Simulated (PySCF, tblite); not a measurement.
**CH₆BrGeSi radical: geometry, infrared bands and EPR parameters**

Aim: predict the infrared bands and EPR parameters of CH₆BrGeSi radical (`[GeH3][CH][SiH2]Br`).

Computed with tblite 0.8.0 and PySCF 2.14.0, with density-fitted response routines of our own, on a single molecule in the gas phase. Atoms are numbered from 0 throughout.

### Step 1. The molecule as given

10 atoms, charge 0, multiplicity 2; geometry from: force field or distance geometry start.

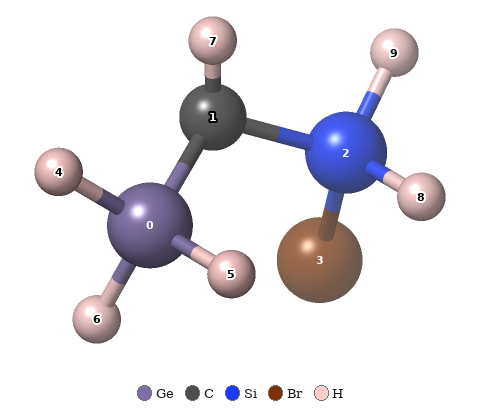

As it starts; germanium purple, carbon dark grey, silicon blue, bromine brown, hydrogen pink, atoms numbered.

### Step 2. Geometry optimisation with GFN2-xTB

Job settings and geometry (Å):

```
{"job": {"kind": "relax", "xc": "GFN2-xTB", "basis": "xTB"}, "charge": 0, "multiplicity": 2}
Ge    -1.522800     0.081100     0.425400
C      0.020600    -0.896200    -0.147100
Si     1.551100     0.124500    -0.362400
Br     2.451400     0.463000     1.647200
H     -2.792000    -0.790400     0.141100
H     -1.725900     1.410300    -0.362100
H     -1.553800     0.411000     1.930600
H     -0.260800    -1.470700    -1.045700
H      1.334400     1.356200    -1.118500
H      2.506700    -0.684100    -1.131200
```

Started as:

```sh
> OMP_NUM_THREADS=1 python probes_run.py task.json out
```

The driver reads the jobs from task.json and runs them one after another.

The log of the run:

```text
step      E/eV     max force
  0    -350.46003    1.495
  1    -350.53576    0.946
  2    -350.63289    0.968
  3    -350.66384    0.678
  4    -350.70844    0.490
  5    -350.71960    0.441
  6    -350.74267    0.301
  7    -350.75408    0.313
  8    -350.76349    0.222
  9    -350.76978    0.212
 10    -350.77836    0.282
 11    -350.78606    0.316
 12    -350.79328    0.284
 13    -350.79935    0.273
 14    -350.80385    0.191
 15    -350.80734    0.141
 16    -350.81066    0.166
 17    -350.81368    0.140
 18    -350.81659    0.163
 19    -350.81974    0.193
 20    -350.82199    0.150
 21    -350.82404    0.120
 22    -350.82485    0.080
 23    -350.82526    0.049
 24    -350.82551    0.064
 25    -350.82588    0.079
 26    -350.82618    0.073
 27    -350.82646    0.047
 28    -350.82660    0.034
 29    -350.82669    0.028
 30    -350.82677    0.026
 31    -350.82688    0.031
 32    -350.82700    0.047
 33    -350.82713    0.046
 34    -350.82722    0.028
 35    -350.82727    0.016
 36    -350.82730    0.015
 37    -350.82733    0.020
 38    -350.82737    0.025
 39    -350.82744    0.026
 40    -350.82751    0.025
 41    -350.82757    0.020
 42    -350.82761    0.022
 43    -350.82765    0.023
 44    -350.82773    0.031
 45    -350.82789    0.051
 46    -350.82813    0.061
 47    -350.82840    0.051
 48    -350.82864    0.044
 49    -350.82888    0.051
 50    -350.82928    0.068
 51    -350.83004    0.113
 52    -350.83105    0.133
 53    -350.83209    0.098
 54    -350.83273    0.092
 55    -350.83304    0.087
 56    -350.83345    0.070
 57    -350.83396    0.063
 58    -350.83490    0.105
 59    -350.83611    0.153
 60    -350.83724    0.068
 61    -350.83784    0.045
 62    -350.83799    0.056
 63    -350.83812    0.030
 64    -350.83841    0.044
 65    -350.83951    0.049
 66    -350.84046    0.055
 67    -350.84132    0.065
 68    -350.84190    0.064
 69    -350.84283    0.148
 70    -350.84424    0.121
 71    -350.84591    0.146
 72    -350.84831    0.248
 73    -350.85069    0.130
 74    -350.85422    0.156
 75    -350.85545    0.121
 76    -350.85631    0.131
 77    -350.85688    0.119
 78    -350.85764    0.113
 79    -350.85837    0.098
 80    -350.85906    0.073
 81    -350.85959    0.033
 82    -350.85983    0.029
 83    -350.86000    0.043
 84    -350.86025    0.063
 85    -350.86067    0.064
 86    -350.86119    0.072
 87    -350.86169    0.054
 88    -350.86202    0.052
 89    -350.86228    0.037
 90    -350.86239    0.026
 91    -350.86251    0.028
 92    -350.86271    0.031
 93    -350.86288    0.031
 94    -350.86304    0.031
 95    -350.86311    0.015
 96    -350.86318    0.025
 97    -350.86326    0.022
 98    -350.86331    0.013
 99    -350.86334    0.014
100    -350.86343    0.021
101    -350.86354    0.029
102    -350.86388    0.046
103    -350.86446    0.064
104    -350.86532    0.080
105    -350.86612    0.072
106    -350.86681    0.059
107    -350.86713    0.052
108    -350.86740    0.043
109    -350.86759    0.057
110    -350.86786    0.056
111    -350.86825    0.062
112    -350.86866    0.073
113    -350.86916    0.073
114    -350.86969    0.080
115    -350.87019    0.073
116    -350.87058    0.051
117    -350.87083    0.030
118    -350.87090    0.024
119    -350.87097    0.014
120    -350.87101    0.012
121    -350.87105    0.014
122    -350.87108    0.015
123    -350.87111    0.014
124    -350.87113    0.011
125    -350.87115    0.008
```

Relaxation path: (not every step is listed)

```
step  energy from step 0 (eV)  largest force (eV/Å)
   0                   0.0000                1.4955
   1                  -0.0757                0.9459
   2                  -0.1729                0.9676
   3                  -0.2038                0.6783
   4                  -0.2484                0.4897
   5                  -0.2596                0.4411
   6                  -0.2826                0.3010
   7                  -0.2940                0.3131
   8                  -0.3035                0.2220
  19                  -0.3597                0.1928
  30                  -0.3667                0.0260
  41                  -0.3675                0.0198
  52                  -0.3710                0.1326
  63                  -0.3781                0.0299
  74                  -0.3942                0.1563
  85                  -0.4006                0.0641
  96                  -0.4031                0.0247
 107                  -0.4071                0.0522
 118                  -0.4109                0.0244
 120                  -0.4110                0.0117
 121                  -0.4110                0.0137
 122                  -0.4110                0.0151
 123                  -0.4111                0.0136
 124                  -0.4111                0.0110
 125                  -0.4111                0.0079
```

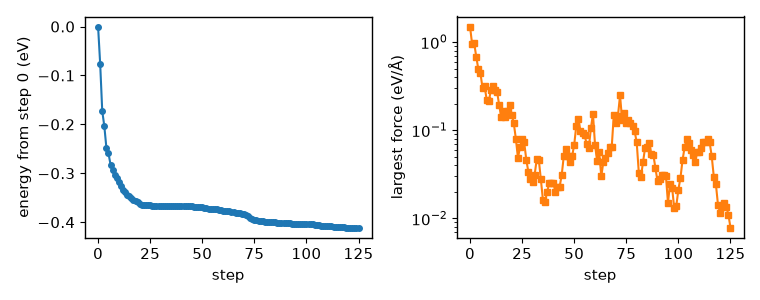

Energy and force, step by step.

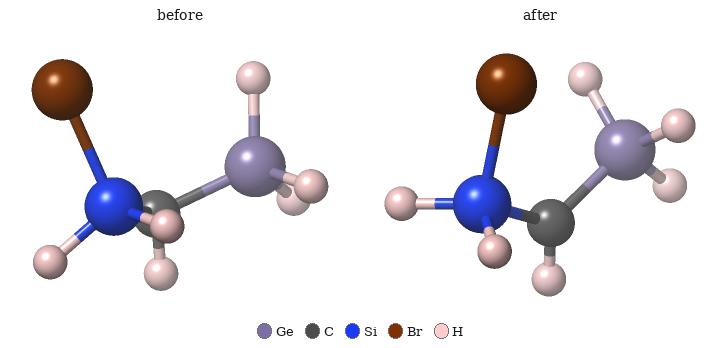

The geometry before (left) and after (right).

Distances of close pairs at the start and the end, largest changes first:

```
   bond  before (Å)  after (Å)  change (Å)
 Ge0–H4       1.566      1.494      -0.071
 Ge0–H5       1.558      1.493      -0.065
 Ge0–H6       1.541      1.494      -0.048
  C1–H7       1.103      1.081      -0.023
 Ge0–C1       1.914      1.925      +0.011
 Si2–H9       1.469      1.459      -0.010
 C1–Si2       1.852      1.849      -0.003
Si2–Br3       2.228      2.226      -0.002
```

The next job starts from the end point, and lists it.

### Step 3. Harmonic vibrations with GFN2-xTB

Job settings and geometry (Å):

```
{"job": {"kind": "ir", "xc": "GFN2-xTB", "basis": "xTB"}, "charge": 0, "multiplicity": 2}
Ge    -1.557635    -0.013908     0.549777
C     -0.134501    -0.529979    -0.639764
Si     1.612241     0.061658    -0.510374
Br     1.632517     1.442415     1.235137
H     -2.820640    -0.697029     0.135656
H     -1.754903     1.465893     0.516790
H     -1.223040    -0.390770     1.955918
H     -0.363048    -1.215560    -1.443035
H      2.048395     0.870859    -1.643939
H      2.569496    -0.988924    -0.178695
```

The log of the run:

```text
mode    cm-1     km/mol
  1      53.7      1.68
  2      62.6      2.76
  3     114.0      0.54
  4     205.5      5.79
  5     372.3      0.87
  6     399.5     10.51
  7     443.3      7.40
  8     493.8     54.43
  9     522.4    205.53
 10     562.0      0.00
 11     581.5     18.67
 12     714.3    522.54
 13     757.1    404.38
 14     776.5     96.42
 15     832.1     68.08
 16     845.9     86.55
 17     889.1     96.48
 18    1079.3     68.71
 19    1995.7     74.54
 20    2059.2    274.07
 21    2075.7    524.26
 22    2270.5    285.37
 23    2293.2    160.66
 24    3046.7     29.37
```

The strongest bands and the atoms that carry them (share of the mass-weighted mode):

```
cm⁻¹  km/mol                       atoms
 522   205.5   C1 22 %, H5 19 %, H6 19 %
 714   522.5   H8 37 %, H9 37 %, C1 10 %
 757   404.4   H6 26 %, H5 26 %, H4 22 %
 889    96.5  C1 45 %, H7 25 %, Si2 18 %
2059   274.1            H6 51 %, H5 47 %
2076   524.3   H4 62 %, H5 22 %, H6 15 %
2270   285.4            H9 49 %, H8 47 %
2293   160.7            H8 50 %, H9 48 %
```

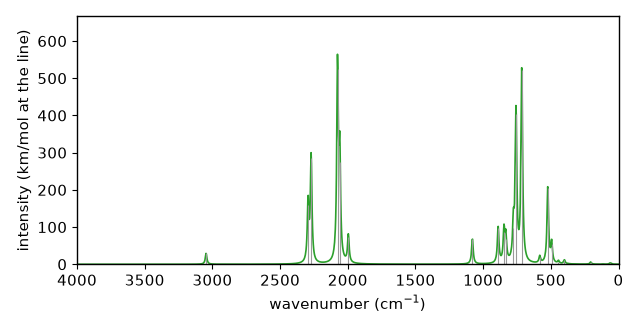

The infrared spectrum from these modes, unscaled. Lines are broadened to a width of 14 cm⁻¹ (Lorentzian).

### Step 4. g tensor and hyperfine couplings: B3LYP/def2-TZVP-core+pcH-1

Same as in step 3 but for these lines:

```diff
@@ -1,2 +1,2 @@
-{"job": {"kind": "ir", "xc": "GFN2-xTB", "basis": "xTB"}, "charge": 0, "multiplicity": 2}
+{"job": {"kind": "epr", "basis": "pcH-1"}, "charge": 0, "multiplicity": 2}
 Ge    -1.557635    -0.013908     0.549777
```

Method: UKS B3LYP, def2-TZVP-core on Br Ge, pcH-1 on C H Si, non-relativistic, mean-field spin-orbit, GIAO.

The log of the run:

```text
UKS, coarse grid
  cycle   1  E = -4982.37201542  |g| = 2.03e+00
  cycle   2  E = -4982.36083123  |g| = 9.59e-01
  cycle   3  E = -4982.42675104  |g| = 5.28e-01
  cycle   4  E = -4982.47074249  |g| = 6.90e-02
  cycle   5  E = -4982.47200693  |g| = 1.58e-02
  cycle   6  E = -4982.47212430  |g| = 6.32e-03
  cycle   7  E = -4982.47214297  |g| = 1.01e-03
  cycle   8  E = -4982.47214127  |g| = 6.22e-04
UKS, final grid
  cycle   1  E = -4982.47212527  |g| = 5.17e-04
  cycle   2  E = -4982.47212527  |g| = 5.74e-04
  cycle   3  E = -4982.47212535  |g| = 4.36e-05
  cycle   4  E = -4982.47212535  |g| = 3.36e-05
  cycle   5  E = -4982.47212536  |g| = 1.07e-05
E = -4982.47212536 Eh   <S^2> = 0.7538 (exact 0.7500)
g shifts (ppm)      1          2          3
  rmc          -124       -124       -124
  gc             30         -1         28
  oz_so       -1392      -1022        -99
  total       -1486      -1148       -195
hyperfine (MHz)  atom isotope    a_iso     a_fc   dipolar eigenvalues
    0  73Ge      19.40      19.71     -0.97     -0.47      1.43
    1   13C      83.29      83.47    -73.94    -72.68    146.62
    2  29Si      50.55      50.56     -1.99      0.33      1.66
    3  79Br      -3.15      -3.41     -3.70      1.51      2.19
    4    1H      -2.36      -2.35     -2.85     -2.41      5.26
    5    1H      69.51      69.52     -2.61     -2.29      4.90
    6    1H      69.44      69.46     -2.61     -2.29      4.90
    7    1H     -53.59     -53.60    -35.57     -1.03     36.59
    8    1H      57.71      57.71     -3.37     -1.77      5.14
    9    1H      58.82      58.82     -3.38     -1.75      5.13
```

Run time: 3.6 min. Hardware: 1 thread of Arm Neoverse V1, shared host; peak memory 1.5 GiB.

Principal g values 2.00083, 2.00117, 2.00212; g(iso) = 2.00138, against 2.00232 for a free electron.

Mean a(iso) over the nuclei that a row names, and the largest dipolar term of the row (other rows stand at the frozen geometry):

```
    nuclei  isotope  a(iso) (MHz)  a(iso) (G, at g = 2.0023)  largest dipolar term (MHz)
        C1      13C          83.3                       29.7                       146.6
    H8, H9       1H          58.3                       20.8                         5.1
        H7       1H         -53.6                      -19.1                        36.6
       Si2     29Si          50.6                       18.0                        -2.0
H4, H5, H6       1H          45.5                       16.2                         5.3
       Ge0     73Ge          19.4                        6.9                         1.4
       Br3     79Br          -3.2                       -1.1                        -3.7
```

Mulliken spin populations:

```
atom  value (e)
 Ge0      -0.06
  C1       1.01
 Si2      -0.03
 Br3       0.00
  H4       0.00
  H5       0.04
  H6       0.04
  H7      -0.04
  H8       0.03
  H9       0.03
```

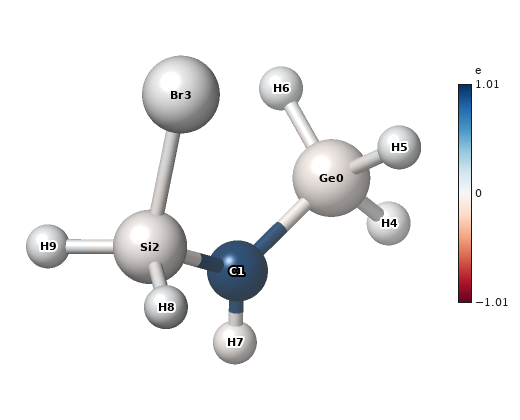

Mulliken spin populations, as colours on the atoms.

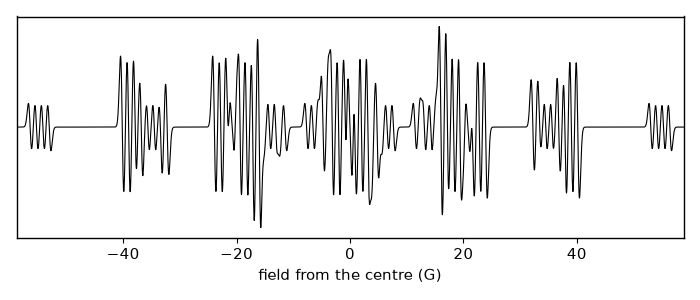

First-order isotropic spectrum (first derivative, main isotopes with spin only, couplings over 0.8 MHz, Gaussian width 0.3 G; couplings of the frozen geometry, rotation of groups not averaged beyond the rows shown).

The fields below are evaluated on a grid from the run's orbitals.

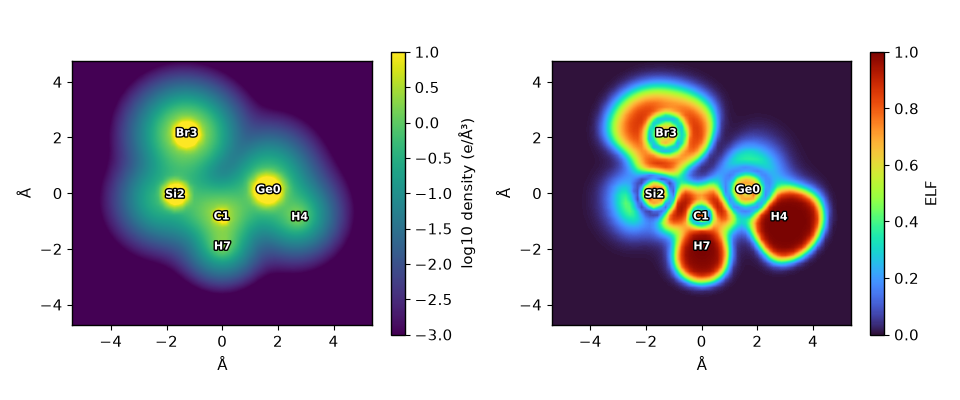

Density (left) and ELF (right) in a plane through or near 6 of the atoms.

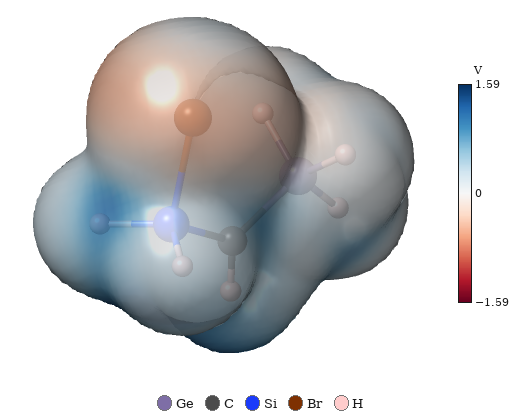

Electrostatic potential on the surface of density 0.002 e/bohr³; red is low, blue high. It runs from -0.51 V near Br3 to 1.59 V near H8.

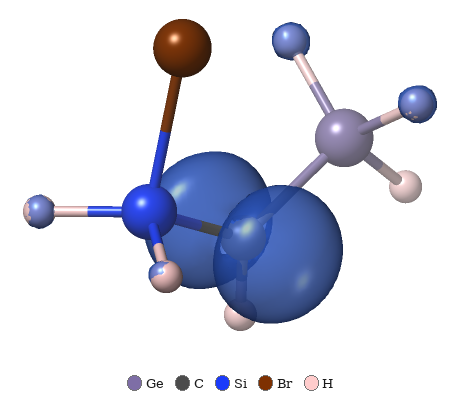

Spin density at ±0.04 e/Å³ (alpha excess blue, beta excess red).

### Step 5. What came out

| quantity | value |
| --- | --- |
| strongest single infrared mode (GFN2-xTB) | 2076 cm⁻¹, 524 km/mol |
| zero-point energy (GFN2-xTB) | 33.5 kcal/mol |
| g(iso) (B3LYP) | 2.00138 |
| ⟨S²⟩ | 0.754 (exact 0.75) |
| largest a(iso) (averaged by class) | 13C on C1, 83.3 MHz |
| potential on the surface of density 0.002 e/bohr³, 1st and 99th percentile | -0.51 V and 1.59 V |

What this shows: Relaxing lowered the energy by 0.411 eV in 125 steps; the close pair that moved most is Ge0–H4, from 1.566 to 1.494 Å. All 24 modes are real, so the xTB geometry is a minimum. The strongest single mode, at 2076 cm⁻¹, moves mainly H4. GFN2-xTB is a fitted tight-binding method: band positions and strengths are rough. Its intensities can rank the bands wrongly. C1 carries the largest spin population, 1.01 e. The isotropic g lies 0.9 ppt below the free-electron value. The hyperfine terms hold no scalar relativity, which the heavier nuclei need. These values are for one conformer; the search (at its own cheap level) found 2 more, at 1.15, 1.17 kcal/mol, and measured spectra average over such forms.
